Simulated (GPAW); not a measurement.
# Work function of 1T-PbCl2 monolayer at several levels, part 2 of 2

How far do functional and basis move the work function of 1T-PbCl2 monolayer? Where a layer proves gapped, the work function hangs on where the smearing puts the Fermi level, and the band edges take its place.

GPAW 26.7.0; GPAW, PAW setups; layer in a repeated cell with vacuum, relaxation of atoms and in-plane cell (the session's first sound run).

So far, upper work function (eV): step 3 (the slab's potential, PBE, GPAW) 5.43; step 6 (RPBE) 5.32; step 7 (revPBE) 5.32; step 8 (GPAW, PAW setups) 5.74; step 9 (mode fd, grid spacing 0.18 Å, PBE, GPAW) 5.28.

## Step 10: Atomic orbitals: mode = "lcao"

Level of this step: GPAW, PAW setups; slab in vacuum (GPAW).

Atom-centred orbitals end a few angstrom from the surface, which tests how much the density's tail matters.

File run.py:

```python
import json
import numpy as np
from ase import Atoms
from gpaw import GPAW

slab = Atoms(
    ['Cl', 'Pb', 'Cl'],
    positions=[
        [2.19292, 1.26609, 9.00000],
        [-0.00000, 0.00000, 10.49182],
        [0.00000, 2.53216, 11.98363]],
    cell=[[4.38583, -0.0, 0.0], [-2.19292, 3.79825, 0.0], [0.0, 0.0, 20.9836]],
    pbc=[True, True, False])

slab.calc = GPAW(mode='lcao', basis='dzp', h=0.18, xc='PBE', kpts={'size': (9, 9, 1), 'gamma': True},
                 occupations={'name': 'fermi-dirac', 'width': 0.05}, nbands='120%',
                 convergence={'density': 1e-05}, maxiter=200,
                 poissonsolver={'dipolelayer': 'xy'},
                 symmetry={'tolerance': 1e-3}, txt='slab.txt')
result = {}
energy = slab.get_potential_energy()
fermi = slab.calc.get_fermi_level()
v = slab.calc.get_electrostatic_potential().mean((0, 1)) - fermi
n = slab.calc.get_pseudo_density().mean((0, 1))
L = slab.cell[2, 2]
z = np.arange(len(v)) * L / len(v)
low, high = slab.positions[:, 2].min(), slab.positions[:, 2].max()
below, above = np.interp([low - 6.8, high + 6.8], z, v)
slopes = [np.interp(x, z, np.gradient(v, z)) for x in (low - 6.8, high + 6.8)]
eps = np.array([[slab.calc.get_eigenvalues(k, s) for k in range(len(slab.calc.get_ibz_k_points()))]
                for s in range(slab.calc.get_number_of_spins())]) - fermi
top, bottom = eps[eps < 0].max(), eps[eps > 0].min()
dipole = slab.get_dipole_moment()[2]
print(f'energy {energy:.4f} eV, Fermi level {fermi:.4f} eV, dipole {dipole:.5f} e A')
print(f'potential 6.8 A off the faces, from the Fermi level: lower {below:.4f} eV, upper {above:.4f} eV')
print(f'slope of the potential there: lower {slopes[0]:.5f}, upper {slopes[1]:.5f} eV/A')
print(f'nearest levels on the mesh: {top:.4f} and {bottom:.4f} eV')
print('magnetic moment', round(slab.get_magnetic_moment(), 3))
result.update(energy=energy, fermi=fermi, dipole=dipole, below=below, above=above, slopes=slopes, edges=[top, bottom],
              z=z.tolist(), v=v.tolist(), n=n.tolist(), positions=slab.positions.tolist(),
              forces=slab.get_forces(apply_constraint=False).tolist(), moments=slab.get_magnetic_moments().tolist())
json.dump(result, open('result.json', 'w'))
```

On the command line:

```bash
$ OMP_NUM_THREADS=1 OPENBLAS_NUM_THREADS=1 python run.py
```

What it wrote:

```text
energy -9.6771 eV, Fermi level -4.9714 eV, dipole 0.00029 e A
potential 6.8 A off the faces, from the Fermi level: lower 4.9735 eV, upper 4.9692 eV
slope of the potential there: lower -0.00000, upper -0.00000 eV/A
nearest levels on the mesh: -2.0390 and 0.9819 eV
magnetic moment 0.0
```

It took 15 s on 1 thread of Arm Neoverse V1, shared host; peak memory 0.26 GiB.

Numbers from this step:

- dipole along the normal: 2.87e-4 e·Å
- levels nearest the Fermi level on the mesh: -2.039, 0.9819 eV from the Fermi level
- upper work function: 4.969 eV
- lower work function: 4.974 eV
- upper ionisation energy: 7.008 eV

Table of electrostatic potential energy of an electron (without an applied field's), less the Fermi level, planar mean by z:

| z (Å) | electrostatic potential energy of an electron (without an applied field's), less the Fermi level, planar mean (eV) |
| --- | --- |
| 0 | 4.97 |
| 2 | 4.97 |
| 4 | 4.97 |
| 6 | 4.97 |
| 8 | 4.11 |
| 10 | -6.47 |
| 12 | -8.49 |
| 14 | 4.96 |
| 16 | 4.97 |
| 18 | 4.97 |
| 20 | 4.97 |

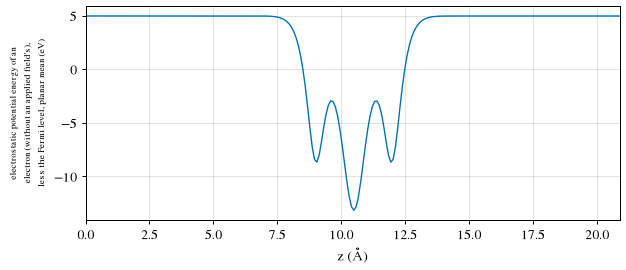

Electrostatic potential energy of an electron (without an applied field's), less the Fermi level, planar mean, plotted against z.

The highest filled level lies 2.04 eV under the Fermi level, so the ionisation energy from the upper face is 4.969 + 2.04 = 7.008 eV, against 7.334 eV in the base run.

## Step 11: All levels side by side

Times are for 1 thread of Arm Neoverse V1, shared host. The series side by side:

```
no.         run  upper ionisation energy (eV)     time  memory (GiB)
  1          pw                         7.334     40 s          0.24
  2  optPBE vdW                         7.539     54 s          0.46
  3         LDA                         7.549     38 s          0.23
  4        RPBE                         7.263     42 s          0.24
  5      revPBE                         7.254     41 s          0.24
  6     vdW DF2                         7.725     55 s          0.46
  7          fd                         7.332  2.1 min          0.59
  8        lcao                         7.008     15 s          0.26
```

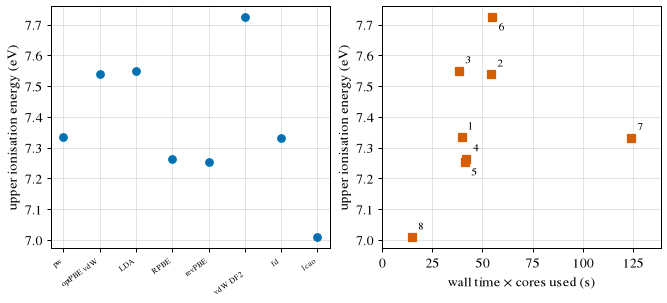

The series as plots; the last panel sets the first result against cost, with the runs numbered as in the table.

## Step 12: Side by side

Results and costs are gathered.

This step: comparison of work functions, dipole and cost (GPAW 26.7.0).

Ladder, by row:

```csv
step,code,"work function, upper (eV)","work function, lower (eV)",dipole (e Å),wall time (s),peak memory (GiB),threads
pw,GPAW,5.428,5.433,3.26e-4,39.69,0.24,1
optPBE-vdW,GPAW,5.519,5.523,3.24e-4,54.23,0.46,1
LDA,GPAW,5.713,5.717,3.27e-4,38.34,0.23,1
RPBE,GPAW,5.315,5.32,3.25e-4,41.93,0.24,1
revPBE,GPAW,5.32,5.324,3.25e-4,41.35,0.24,1
vdW-DF2,GPAW,5.739,5.743,3.24e-4,54.68,0.46,1
fd,GPAW,5.283,5.287,2.86e-4,124.1,0.59,1
lcao,GPAW,4.969,4.974,2.87e-4,14.78,0.26,1
```

## Step 13: A changed run

One more run, with changed settings.

This step: GPAW, PAW setups; slab in vacuum (GPAW 26.7.0).

run.py: that of step 10 with these lines changed.

```diff
@@ -3,3 +3,4 @@
 from ase import Atoms
-from gpaw import GPAW
+from gpaw import GPAW, PW
+from gpaw.external import ConstantElectricField
 
@@ -14,6 +15,7 @@
 
-slab.calc = GPAW(mode='lcao', basis='dzp', h=0.18, xc='PBE', kpts={'size': (9, 9, 1), 'gamma': True},
-                 occupations={'name': 'fermi-dirac', 'width': 0.05}, nbands='120%',
-                 convergence={'density': 1e-05}, maxiter=200,
+slab.calc = GPAW(mode=PW(400), xc='PBE', kpts={'size': (9, 9, 1), 'gamma': True},
+                 occupations={'name': 'fermi-dirac', 'width': 0.05}, nbands='200%',
+                 convergence={'density': 1e-05}, maxiter=100,
                  poissonsolver={'dipolelayer': 'xy'},
+                 external=ConstantElectricField(1.5, [0, 0, 1]),
                  symmetry={'tolerance': 1e-3}, txt='slab.txt')
```

What it wrote:

```text
energy -11.1580 eV, Fermi level -5.7756 eV, dipole 0.86521 e A
potential 6.8 A off the faces, from the Fermi level: lower 13.3951 eV, upper 4.3293 eV
slope of the potential there: lower -0.37184, upper 0.00712 eV/A
nearest levels on the mesh: -0.0586 and 0.0701 eV
magnetic moment 0.0
```

Elapsed: 5.6 min, on 1 thread; peak memory 0.37 GiB.

The run finished. A setting was moved off its sound value on purpose, so it serves as a test and not as the result.

The fault put into the input: a field far too strong (field = 1.5).

Side by side:

| quantity | this run | sound run | difference |
| --- | --- | --- | --- |
| dipole along the normal (e·Å) | 0.86521 | 3.258e-4 | 0.865 |

The two runs differ clearly in the dipole along the normal: 0.865 e·Å against 3.3e-4 e·Å.

## Step 14: Outcome

```
work function, both faces (Fermi level placed in the gap by the smearing)        : 5.43 eV
ionisation energy from the upper face (highest filled level on the mesh)         : 7.33 eV
electron affinity from the upper face (lowest empty Kohn-Sham level on the mesh) : 4.30 eV
dipole along the normal                                                          : 3.3e-4 e Å
```

**Reading.** With plane waves and PBE the ionisation energy from the upper face is 7.33 eV and the Kohn-Sham electron affinity 4.30 eV. The levels nearest the Fermi level on the mesh lie 3.04 eV apart, so the slab is gapped there: the smearing puts the Fermi level inside the gap, and from either face the ionisation energy is the work function plus 1.9 eV. Both are Kohn-Sham levels on the mesh, and semilocal gaps are too small, so the affinity tends to come out too large and the ionisation energy too small. Work functions of a gapped slab move with the place of the Fermi level in the gap; over the runs without a planted fault the highest filled level on the mesh lies 7.01 (lcao) to 7.72 eV (vdW-DF2) under the upper vacuum level. The starting lattice was a guess from atomic radii; the relaxation moved it by 30 %. With elements this heavy, spin-orbit coupling can move band edges by tenths of an eV. The small printed dipole stands for a step of -3.5 meV from the lower to the upper face, and the probes find -4.3 meV; values this small are near the numerical noise of both. The layer's cell and atoms come from the relaxation; spin-orbit coupling and temperature are left out.

[Logs are printed without paths, hosts, clocks, repeated set-up lines and the standing remarks that a program may print on its own settings, such as how far it seeks lower states.]

[Hosts, paths, dates, database ids (printed as entryN), source tags and the programs' standing remarks are cut or masked in the printed files.]
